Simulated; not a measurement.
# triplet CH5BN2: levels of theory compared

We compute a comparison of 6 runs (UHF/STO-3G, UHF/cc-pVDZ, U-wB97M-V/cc-pVDZ, UHSE06/cc-pVDZ, UPBE/cc-pVDZ, USVWN5/cc-pVDZ) of triplet CH5BN2. 

The results are computed with an electronic-structure code.

66 further runs of the same task are left out: 66 set aside as unsound or not needed. Runs told in other sessions of the task aren't counted.

**1. Starting point**

The species is CH5BN2 (9 atoms), meant as a triplet with charge 0. As SMILES of the parent species, `NC1BN1`. Geometry: relaxed at PBE0-D4/def2-TZVP. This is one conformer, not always the lowest. That shape belongs to the parent species and isn't relaxed for this state.

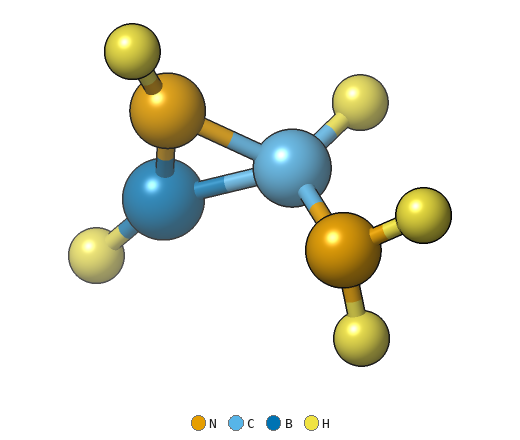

The structure, seen from a chosen angle (nitrogen amber, carbon blue, boron blue, hydrogen yellow).

**2. A single-point energy at UHF/STO-3G (run 1)**

input.yaml reads:

```yaml
crystal:
  periodic: [false, false, false]
  atoms:
    - {symbol: N, position_ang: [0.142900, 1.194400, -0.640600]}
    - {symbol: C, position_ang: [-0.364200, -0.077200, -0.222300]}
    - {symbol: B, position_ang: [0.591200, -1.194100, 0.303200]}
    - {symbol: "N", position_ang: [-0.130500, -0.469900, 1.171500]}
    - {symbol: H, position_ang: [0.784000, 1.117400, -1.417000]}
    - {symbol: H, position_ang: [-0.589900, 1.842600, -0.892400]}
    - {symbol: H, position_ang: [-1.366400, -0.317200, -0.582700]}
    - {symbol: H, position_ang: [1.414200, -2.039000, 0.194700]}
    - {symbol: H, position_ang: [-0.392800, -0.103200, 2.068300]}
basis:
  gaussian:
    orbitals: STO-3G
output:
  orbitals: {seedname: orbitals}
accuracy: high
magnetization:
  spin_polarized: true
  initial_magnetization: 2
hamiltonian:
  xc: hf
```

Run with:

```
$ dft run input.yaml --threads 1 --pin off --max-ram 2610MiB --events-out events.jsonl --progress --plain --runs-dir runs
```

Log:

```text
Warning: RAYON_NUM_THREADS=1 ignored (pool sized by the plan → 1); use --threads N
Functional definition: HF
  name "HF"
  exchange = exact_x
  correlation = 0
514 factors; integrals over basis functions are off by at most 1.5e-8 eV
mean field evaluation 1: about -4673.5289 eV, gradient 1.7e1 eV
mean field evaluation 2: about -4673.7200 eV, gradient 1.7e1 eV
mean field evaluation 4: about -4676.0618 eV, gradient 2.3e0 eV
mean field evaluation 8: about -4676.3247 eV, gradient 4.4e-1 eV
mean field evaluation 16: about -4677.9300 eV, gradient 9.4e-1 eV
mean field evaluation 32: about -4676.2777 eV, gradient 7.9e-1 eV
mean field evaluation 64: about -4676.1168 eV, gradient 6.7e-1 eV
mean field -4677.95571634 eV, -171.9117017431 hartree, gradient 1.8e-8 eV, S^2 2.033611; 1 other end points of the search recorded, 0 dependent functions left out
reference -4677.95571634 eV, -171.9117017431 hartree; 16, 14 occupied and 9, 11 virtual orbitals, 514 factors
Total energy: -4677.95571634 eV, -171.9117017431 hartree
```

Wall time 0.34 s (1 thread of Arm Neoverse V1, shared host).

**3. The energy at UHF/cc-pVDZ (run 2)**

run.yaml reads:

```yaml
basis:
  gaussian: {orbitals: cc-pVDZ}
crystal:
  periodic: [false, false, false]
  atoms:
    - {symbol: "N", position_ang: [0.142900, 1.194400, -0.640600]}
    - {symbol: C, position_ang: [-0.364200, -0.077200, -0.222300]}
    - {symbol: B, position_ang: [0.591200, -1.194100, 0.303200]}
    - {symbol: N, position_ang: [-0.130500, -0.469900, 1.171500]}
    - {symbol: H, position_ang: [0.784000, 1.117400, -1.417000]}
    - {symbol: H, position_ang: [-0.589900, 1.842600, -0.892400]}
    - {symbol: H, position_ang: [-1.366400, -0.317200, -0.582700]}
    - {symbol: H, position_ang: [1.414200, -2.039000, 0.194700]}
    - {symbol: H, position_ang: [-0.392800, -0.103200, 2.068300]}
magnetization: {spin_polarized: true, initial_magnetization: 2}
hamiltonian: {xc: hf}
accuracy: high
output: {orbitals: {seedname: orbitals}}
```

Run with:

```
$ dft run run.yaml --threads 1 --pin off --max-ram 2610MiB --events-out events.jsonl --progress --plain --runs-dir runs
```

Log:

```text
Warning: RAYON_NUM_THREADS=1 ignored (pool sized by the plan → 1); use --threads N
[... 4 set-up lines as earlier in the session ...]
1915 factors; integrals over basis functions are off by at most 3.1e-9 eV
mean field evaluation 1: about -4734.4359 eV, gradient 2.5e1 eV
mean field evaluation 2: about -4734.6342 eV, gradient 2.5e1 eV
mean field evaluation 4: about -4738.0030 eV, gradient 3.3e0 eV
mean field evaluation 8: about -4738.1893 eV, gradient 4.4e-1 eV
mean field evaluation 16: about -4738.2006 eV, gradient 2.2e-8 eV
mean field evaluation 32: about -4738.8668 eV, gradient 1.3e-1 eV
mean field evaluation 64: about -4738.5817 eV, gradient 2.9e0 eV
mean field evaluation 96: about -4735.3986 eV, gradient 3.1e0 eV
mean field evaluation 128: about -4738.8565 eV, gradient 3.8e-1 eV
mean field -4738.86717920 eV, -174.1501567162 hartree, gradient 2.3e-8 eV, S^2 2.029621; 3 other end points of the search recorded, 0 dependent functions left out
reference -4738.86717920 eV, -174.1501567162 hartree; 16, 14 occupied and 65, 67 virtual orbitals, 1915 factors
Total energy: -4738.86717920 eV, -174.1501567162 hartree
```

Run time: 7.2 s. Hardware: 1 thread of Arm Neoverse V1, shared host; peak memory 0.32 GiB.

Run 3 isn't shown in full; the table further down has it.

**4. A single-point energy at UHSE06/cc-pVDZ (run 4)**

job.yaml reads:

```yaml
crystal:
  periodic: [false, false, false]
  atoms:
    - symbol: N
      position_ang: [0.142900, 1.194400, -0.640600]
    - symbol: C
      position_ang: [-0.364200, -0.077200, -0.222300]
    - symbol: B
      position_ang: [0.591200, -1.194100, 0.303200]
    - symbol: N
      position_ang: [-0.130500, -0.469900, 1.171500]
    - symbol: H
      position_ang: [0.784000, 1.117400, -1.417000]
    - symbol: H
      position_ang: [-0.589900, 1.842600, -0.892400]
    - symbol: H
      position_ang: [-1.366400, -0.317200, -0.582700]
    - symbol: H
      position_ang: [1.414200, -2.039000, 0.194700]
    - symbol: H
      position_ang: [-0.392800, -0.103200, 2.068300]
basis:
  gaussian: {orbitals: cc-pVDZ}
magnetization: {spin_polarized: true, initial_magnetization: 2}
hamiltonian: {xc: {name: HSE06}}
accuracy: high
output: {orbitals: {seedname: orbitals}}
```

Run with:

```
$ dft run job.yaml --threads 1 --pin off --max-ram 2610MiB --events-out events.jsonl --progress --plain --runs-dir runs
```

Log:

```text
Warning: RAYON_NUM_THREADS=1 ignored (pool sized by the plan → 1); use --threads N
Functional definition: HSE06
  name "HSE06"
  parameter a = 0.25
  parameter omega = 0.11/bohr
  exchange = pbe_x - a*pbe_x_sr(omega) + a*exact_x_sr(omega)
  correlation = pbe_c
1915 factors; integrals over basis functions are off by at most 3.1e-9 eV
93 factors; integrals over basis functions are off by at most 1.6e-9 eV
mean field evaluation 1: about -4755.1293 eV, gradient 3.7e1 eV
mean field evaluation 2: about -4730.6895 eV, gradient 7.1e1 eV
mean field evaluation 4: about -4761.9120 eV, gradient 8.0e0 eV
mean field evaluation 8: about -4762.2894 eV, gradient 2.8e0 eV
mean field evaluation 16: about -4762.6241 eV, gradient 3.4e-2 eV
mean field evaluation 32: about -4762.6241 eV, gradient 1.5e-6 eV
mean field -4762.62407939 eV, -175.0232066949 hartree, gradient 9.8e-8 eV, S^2 2.007283; 5 other end points of the search recorded, 0 dependent functions left out
reference -4762.62408277 eV, -175.0232068193 hartree; 16, 14 occupied and 65, 67 virtual orbitals, 1915 factors
Total energy: -4762.62408277 eV, -175.0232068193 hartree
```

It took 20 s on 1 thread of Arm Neoverse V1, shared host; peak memory 0.34 GiB.

Run 5 isn't shown in full; the table further down has it.

**5. A single-point energy at USVWN5/cc-pVDZ (run 6)**

Changes to input.yaml since step 2:

```diff
@@ -3,3 +3,3 @@
   atoms:
-    - {symbol: N, position_ang: [0.142900, 1.194400, -0.640600]}
+    - {symbol: "N", position_ang: [0.142900, 1.194400, -0.640600]}
     - {symbol: C, position_ang: [-0.364200, -0.077200, -0.222300]}
@@ -13,11 +13,6 @@
 basis:
-  gaussian:
-    orbitals: STO-3G
-output:
-  orbitals: {seedname: orbitals}
+  gaussian: {orbitals: cc-pVDZ}
+magnetization: {spin_polarized: true, initial_magnetization: 2}
+hamiltonian: {xc: {name: SVWN5}}
 accuracy: high
-magnetization:
-  spin_polarized: true
-  initial_magnetization: 2
-hamiltonian:
-  xc: hf
+output: {orbitals: {seedname: orbitals}}
```

Run with:

```
$ dft run input.yaml --threads 1 --pin off --max-ram 2610MiB --events-out events.jsonl --progress --plain --runs-dir runs
```

Log:

```text
Warning: RAYON_NUM_THREADS=1 ignored (pool sized by the plan → 1); use --threads N
Functional definition: SVWN5
  name "SVWN5"
  exchange = slater_x
  correlation = vwn5_c
1915 factors; integrals over basis functions are off by at most 3.1e-9 eV
mean field evaluation 1: about -4714.8470 eV, gradient 4.6e1 eV
mean field evaluation 2: about -4643.7052 eV, gradient 1.1e2 eV
mean field evaluation 4: about -4718.8985 eV, gradient 3.6e1 eV
mean field evaluation 8: about -4726.2602 eV, gradient 3.7e0 eV
mean field evaluation 16: about -4726.3556 eV, gradient 1.1e-2 eV
mean field evaluation 32: about -4725.3855 eV, gradient 3.9e0 eV
mean field evaluation 64: about -4726.0331 eV, gradient 4.3e0 eV
mean field -4726.35558233 eV, -173.6903640119 hartree, gradient 4.1e-8 eV, S^2 2.002171; 6 other end points of the search recorded, 0 dependent functions left out
reference -4726.35558546 eV, -173.6903641269 hartree; 16, 14 occupied and 65, 67 virtual orbitals, 1915 factors
Total energy: -4726.35558546 eV, -173.6903641269 hartree
```

Run time: 8.7 s. Hardware: 1 thread of Arm Neoverse V1, shared host; peak memory 0.24 GiB.

**6. All runs side by side**

| run | level | energy (Eh) | HOMO energy (eV) | ⟨S²⟩ | wall time |
| --- | --- | --- | --- | --- | --- |
| 1 | UHF/STO-3G | -171.911702 | -3.11 | 2.034 | 0.34 s |
| 2 | UHF/cc-pVDZ | -174.150157 | -4.94 | 2.030 | 7.2 s |
| 3 | U-wB97M-V/cc-pVDZ | -175.152151 | -3.81 | 2.004 | 1.8 min |
| 4 | UHSE06/cc-pVDZ | -175.023207 | -1.60 | 2.007 | 20 s |
| 5 | UPBE/cc-pVDZ | -175.020615 | -0.81 | 2.004 | 19 s |
| 6 | USVWN5/cc-pVDZ | -173.690364 | -0.80 | 2.002 | 8.7 s |

**7. What came out**

| quantity | value |
| --- | --- |
| run 6: total energy | -173.69036 Eh |
| run 6: HOMO energy (highest over α and β) | -0.80 eV |
| run 6: ⟨S²⟩ | 2.002 |

What this shows: Totals of different functionals can't be ranked against each other. In run 1 the basis is minimal, so the values are rough. All runs together took 2.8 min, the longest 1.8 min.
